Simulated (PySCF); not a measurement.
## Electronic structure of C3H12Si2 (Si(SiH3)Me3) in real space

Input

```
{"job": {"kind": "nmr", "xc": "PBE0", "basis": "pcSseg-1"}, "charge": 0, "multiplicity": 1}
Si    -0.000370     0.001321    -0.139898
Si    -0.009558    -0.025107     2.211471
H      0.713021     1.162806     2.772183
H      0.656271    -1.256499     2.748488
H     -1.408972     0.002580     2.749008
C      1.782882     0.020982    -0.753125
H      1.808514     0.024533    -1.855321
H      2.334200    -0.866681    -0.405633
H      2.319597     0.914838    -0.399136
C     -0.901141     1.546688    -0.739222
H     -0.909872     1.586081    -1.840820
H     -0.410624     2.461249    -0.370974
H     -1.945996     1.558800    -0.391581
C     -0.877068    -1.541945    -0.778579
H     -1.920210    -1.582141    -0.428505
H     -0.369741    -2.457656    -0.437233
H     -0.889472    -1.550451    -1.880865
```

Run with:

```sh
OMP_NUM_THREADS=1 python probes_run.py task.json out
```

Geometry: PBE0-D3(BJ)/def2-SVP.

All numbers below come from PySCF 2.14.0, PBE0/pcSseg-1, SCF density, gas phase, non-relativistic.

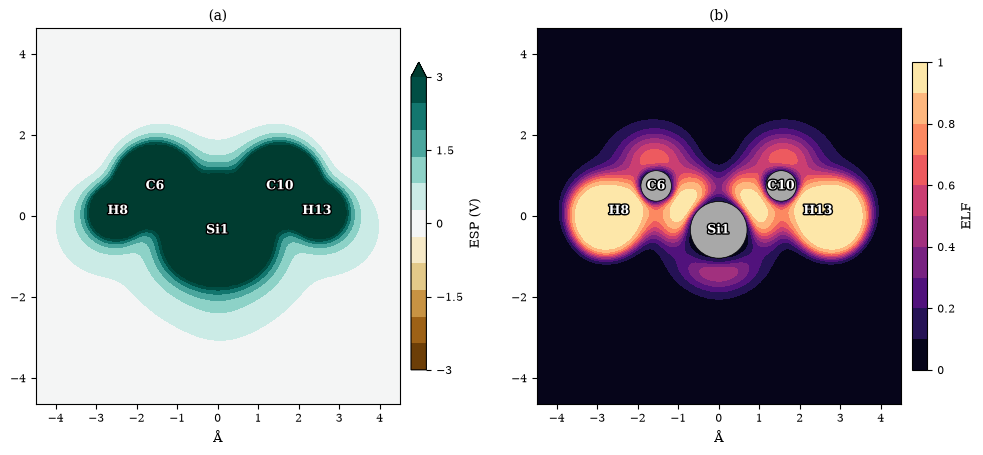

Figure 1. (a) electrostatic potential; (b) ELF on the plane of atoms Si1, C10 and H13. Grey discs cover the atomic cores in the ELF map.

**Describe what can be read from this map.**

Atoms in the plane: Si, C and H.
C–Si (1.89 Å): the ELF peaks at about 0.95 between the atoms: a shared electron pair.
C–H (1.10 Å): the ELF climbs to about 1 towards the hydrogen, as it does in any bond to H (an ordinary covalent bond to hydrogen).
The potential has no marked negative region in this plane.

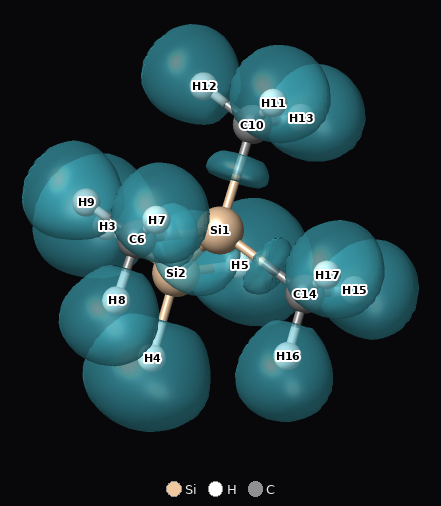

Figure 2. Isosurface of the electron localisation function at 0.85 (cyan), seen at an oblique angle. Core shells and regions of very low density are left out.

**What do the ELF domains correspond to?**

The surface consists of three regions between bonded C–Si atoms (shared pairs), one region between bonded Si–Si atoms (shared pairs) and twelve regions around hydrogen nuclei. Profiles from the grid: Si–Si (2.35 Å): the ELF peaks at about 1 between the atoms: a covalent bond.

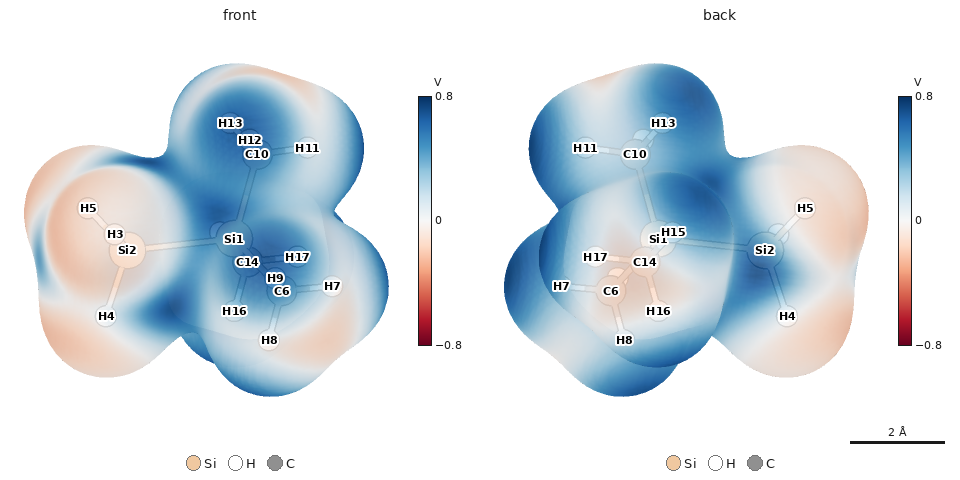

Figure 3. The molecular electrostatic potential painted on the density surface at 0.002 e/bohr³, seen from the front and from behind; red is negative and blue positive.

**Which sites attract a positive test charge, and which a negative one?**

A positive charge is drawn to the negative regions and a negative charge to the positive ones. The most negative region (about −0.2 V) lies over H3, H4 and H5, the most positive (about +0.7 V) over the H and Si atoms.

**How polar is the molecule by this calculation?**

Its dipole moment is 1.27 D.

Cost: the PBE0/pcSseg-1 NMR shielding run behind this (17 atoms in its input) needed 68 s on one thread of Intel Xeon at 2.5 GHz, with a peak memory of 0.92 GiB. The host was shared, so the time is rough.
